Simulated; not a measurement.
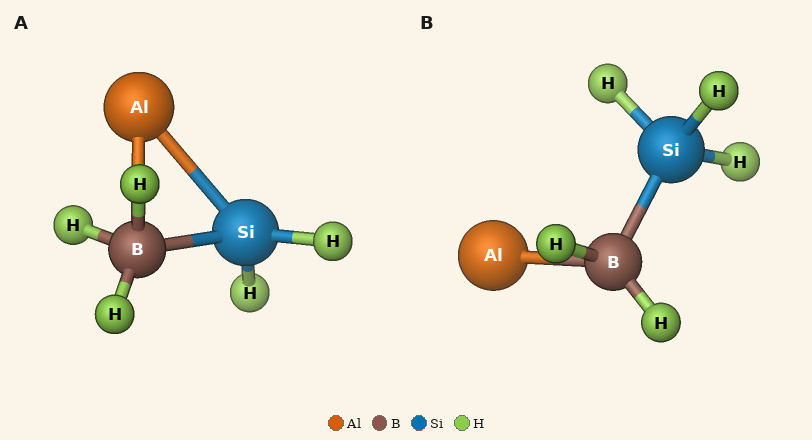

2 stationary structures of one formula. State: charge −1, singlet. Geometries: PBE0-D4/def2-TZVPD. Electronic energies: RHF-CCSD(T) (frozen core)/def2-TZVPPD, without zero-point energy. No frequency run is at hand to confirm each as a minimum. Each is one conformer, not always the lowest.

Question: Which is lowest in energy, and by how much?

Answer: A is lowest (Cs); B lies 0.234 eV above it (C1).

Give E(B) − E(A) in eV at these levels too: RHF-CCSD(T) (frozen core)/def2-TZVPPD; PBE0-D4/def2-TZVPPD; PBE0-D4/def2-TZVPD; ωB97M-V/def2-TZVPPD; B3LYP-D4/def2-TZVPPD; r2SCAN-D4/def2-TZVPPD; PBE-D4/def2-TZVPPD.

| level | E(B) − E(A) (eV) |
| --- | --- |
| RHF-CCSD(T) (frozen core)/def2-TZVPPD | +0.234 |
| PBE0-D4/def2-TZVPPD | +0.321 |
| PBE0-D4/def2-TZVPD | +0.319 |
| ωB97M-V/def2-TZVPPD | +0.259 |
| B3LYP-D4/def2-TZVPPD | +0.158 |
| r2SCAN-D4/def2-TZVPPD | +0.324 |
| PBE-D4/def2-TZVPPD | +0.327 |

Time and hardware: 14 timed runs behind this (inputs of 8 atoms) needed 2.7 to 91 s of wall time each (median 5.5 s), on 2 threads of Arm Neoverse V2. The hosts were shared with other jobs. The program was a development build.
